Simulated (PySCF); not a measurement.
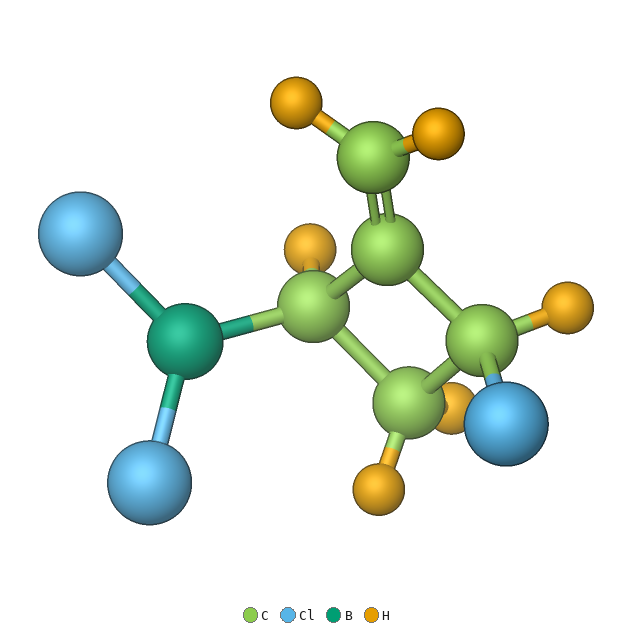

The computed structure is the end point of a GFN2-xTB optimisation. No frequency run is at hand to confirm it as a minimum. Method: PBE0/def2-SVPD, gas phase (PySCF 2.14.0). Excitations: vertical, linear response.

> What is the HOMO energy (Kohn–Sham orbital)?

−7.69 eV.

> What is the brightest of the 8 lowest singlets?

6.27 eV.

> What is the mean static polarisability?

108.8 bohr³.

> Give the dipole moment at this level.

2.35 D.

The geometry is semi-empirical. Around B such bond lengths and angles can be off by a tenth of an ångström or more and by several degrees, and values that hang on the shape move with them.

The TDDFT PBE0/def2-SVPD run behind this (15 atoms in its input) took 73 s on one thread of Arm Neoverse V1, with a peak memory of 1 GiB. The host was shared with other jobs, which can slow a run.
